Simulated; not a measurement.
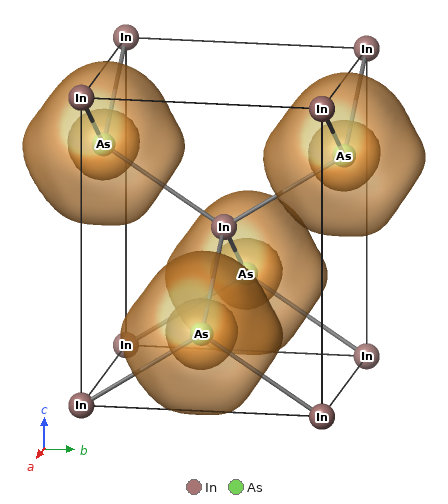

InAs. Isosurface of the electron localisation function at 0.55 (orange), seen slightly off an axis. Only the valence region is drawn (cores and ρ < 0.01 e/Å³ removed). Sticks mark near contacts.

Space group I-4m2; started from the zincblende prototype, which need not be the ambient phase; changed on purpose from its base cell (epitaxial xy strain +4.0%).

All numbers below come from DFT, r2SCAN, plane waves, PAW.

Core electrons are frozen (PAW), and the valence fields are smoothed inside the atomic spheres.

Question: What do the ELF domains correspond to?

Answer: At this value the surface marks out two regions on As in which the atom's valence shell and bonds are merged, counted in one cell of 4 atoms. Any copies at cell faces, edges or corners count once. Along the contacts the grid gives the following. In–As (2.68 Å): the ELF peaks at about 0.75 between the atoms (a shared electron pair).

Timing: the r2SCAN single point behind this (2 atoms in its input) took 8.7 s of wall time on 2 threads of AMD EPYC 7R13 (Zen 3), with a peak memory of 0.7 GiB. The host was shared, and the program was a development build.
